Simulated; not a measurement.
CH4AlBCl (charge +1)

Input

```
crystal:
  periodic: [false, false, false]
  atoms:
    - {symbol: C, position_ang: [0.288940, 0.212092, -0.248650]}
    - {symbol: Al, position_ang: [-0.313757, 1.688664, -1.355791]}
    - {symbol: B, position_ang: [0.877805, -0.518019, -1.450200]}
    - {symbol: Cl, position_ang: [1.303019, 0.774200, -2.773728]}
    - {symbol: H, position_ang: [-1.141873, 2.922279, -1.818230]}
    - {symbol: H, position_ang: [-0.284387, -0.359026, 0.493868]}
    - {symbol: H, position_ang: [1.117536, 0.749018, 0.271631]}
    - {symbol: H, position_ang: [0.995965, -1.645533, -1.821611]}
basis:
  gaussian:
    orbitals: def2-TZVPD
total_charge: 1
hamiltonian:
  xc: {name: PBE0}
output:
  forces: true
  orbitals: {seedname: orbitals}
```

Run with:

```sh
dft run input.yaml --threads 2 --pin off --max-ram 4350MiB --events-out events.jsonl --progress --plain --runs-dir runs
```

Geometry: r2SCAN-D4/def2-SVP.

Method: isolated molecule in a Gaussian basis; Kohn-Sham density functional theory, functional PBE0.

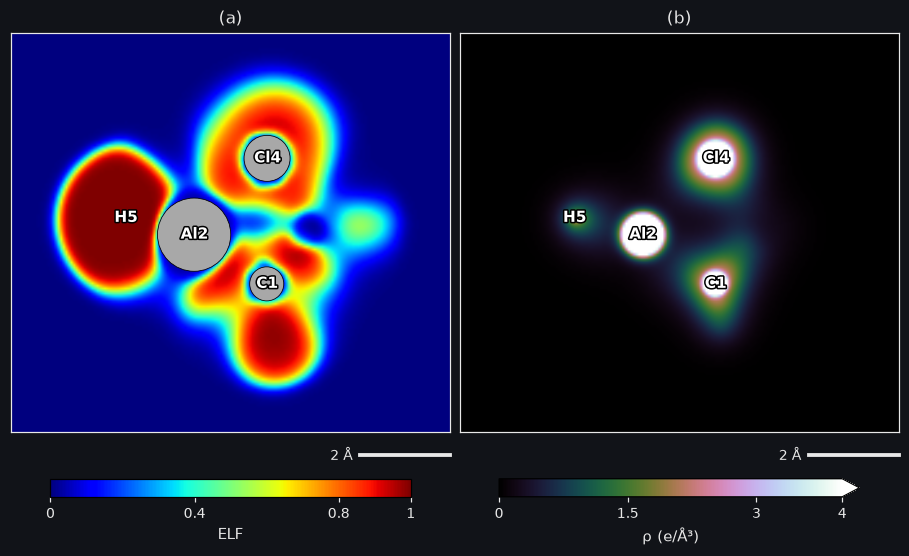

Figure 1. (a) electron localisation function; (b) total electron density on the plane of atoms C1, Al2 and Cl4. Grey discs cover the atomic cores in the ELF map.

### Interpret the plot.

Atoms in the plane: C, Al, Cl and H. C–Al (1.94 Å): ρ at the midpoint is about 0.7 e/Å³; the ELF peaks at about 0.90 between the atoms; a shared but strongly polarised pair. Al–Cl (2.34 Å): ρ at the midpoint is about 0.48 e/Å³; the ELF peaks at about 0.85 in the valence shell of Cl, 0.9 Å from its nucleus, and is about 0.75 at the midpoint. Al–H (1.56 Å): ρ at the midpoint is about 0.61 e/Å³; the ELF climbs to about 1 towards the hydrogen. The ELF also peaks beside Cl4, away from the bonds: lone-pair regions.

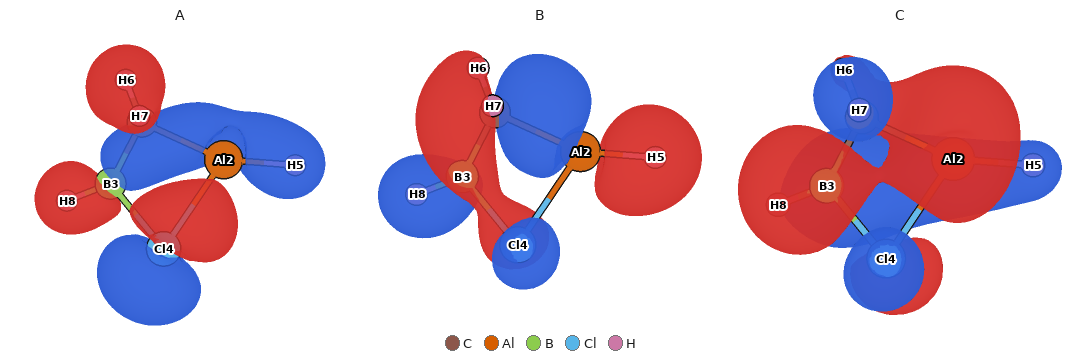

Figure 2. Three frontier orbitals at ±0.08 Å⁻³ᐟ² (blue and red are the two phases), in no order.

### Order the three orbitals by energy and name them.

A is the HOMO−1 (−15.28 eV). Its weight (Hirshfeld) is mainly on Cl4 (about 45 %), C1 (about 20 %), Al2 (about 10 %) and B3 (about 10 %). B is the HOMO (−13.95 eV). By Hirshfeld shares it lies mainly on C1 (about 35 %), Al2 (about 20 %), H5 (about 15 %), B3 (about 10 %) and H8 (about 5 %). C is the LUMO (−6.96 eV). By Hirshfeld shares it lies mainly on B3 (about 35 %), Al2 (about 30 %), Cl4 (about 15 %) and C1 (about 10 %).

### What is the HOMO–LUMO gap?

6.99 eV between the orbital energies.

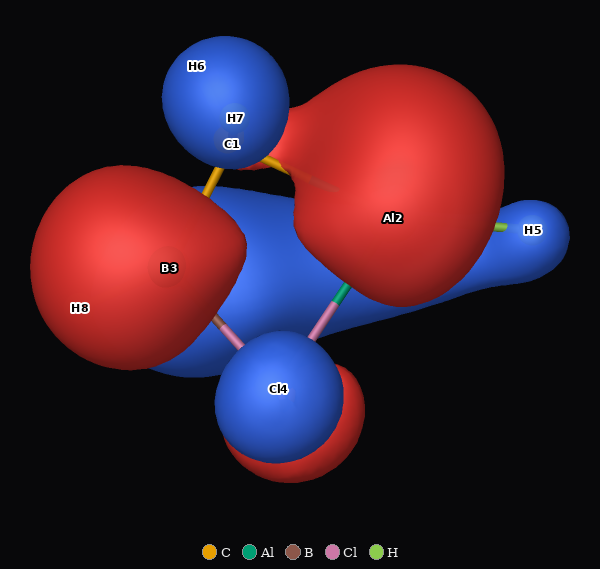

Figure 3. One frontier orbital at ±0.1 Å⁻³ᐟ² (blue and red are the two phases), seen across its widest extent.

### Which orbital is it: HOMO or LUMO?

The LUMO, at −6.96 eV. It lies mainly on B3 (about 35 %), Al2 (about 30 %), Cl4 (about 15 %) and C1 (about 10 %).

Timing: the run behind this (8 atoms in its input) took 8.7 s on 2 threads of Intel Xeon Platinum 8259CL (Skylake/Cascade Lake). The host was shared, and the program was a development build.
